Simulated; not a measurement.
# alpha-Ga₂S₃ ferroelectric layer bilayer: electron bands

Alpha-Ga₂S₃ ferroelectric layer bilayer, with a = 3.604 Å in the plane. The plot shows bands taken from a PBE calculation by the program (a plane-wave cutoff of 420 eV and 18 × 18 × 1 k-points). Zero is the top of the valence band.

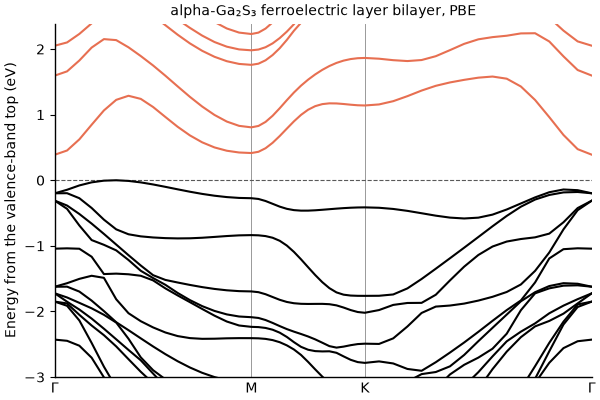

On the lines shown, the highest filled state is between Γ and M (about 31 % of the way from Γ), the lowest empty one at Γ. The gap between them is 0.39 eV and indirect; the smallest vertical gap is 0.59 eV, at Γ. Gaps from PBE tend to fall short of measured ones, often by a third or more.

| point | highest filled (eV) | lowest empty (eV) | difference (eV) |
| --- | --- | --- | --- |
| Γ | −0.20 | 0.39 | 0.59 |
| M | −0.27 | 0.41 | 0.69 |
| K | −0.41 | 1.14 | 1.55 |

Measured cost: 69 s on 4 threads of Intel Xeon at 2.50GHz (Skylake/Cascade Lake), shared host (SCF, bands and DOS, PBE-D3(BJ), Ga2S3, 10 atoms, k-mesh 18×18×1, cutoff 420 eV).
